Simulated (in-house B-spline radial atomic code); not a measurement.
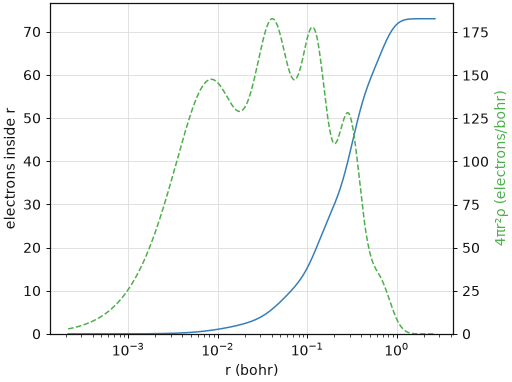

System: the plutonium ion Pu²¹⁺, configuration [Xe] 4f14 5d5 (open shells shared over both j by 2j + 1). Theory: Dirac-Coulomb BLYP, spherical fractional occupations, Fermi nucleus, basis-set limit (computed with an in-house B-spline radial code).

```
Z = 94
electrons = 73.0
configuration = [Xe] 4f14 5d5
hamiltonian = dirac
method = b88,lyp
spin_polarised = False
nucleus = fermi
rms_radius = 5.8948
mass_number = 244
atomic_mass = 244.064204401
speed_of_light = 137.035999084
```

The plot shows the number of electrons inside radius r (solid) and the radial density 4πr²ρ (dashed).

### Describe it and give its main numbers.

The count levels off at 73 electrons. Half of them lie within 0.257 bohr, 90 % within 0.685 bohr and 99 % within 1.09 bohr. The radial density has minima at 0.017, 0.072 and 0.20 bohr, where the count stands at 2.1, 10.9 and 30.2; these part the shells that the density resolves.

Time and hardware: the calculation behind this needed 1.3 s (wall time) on one thread (processor not recorded).
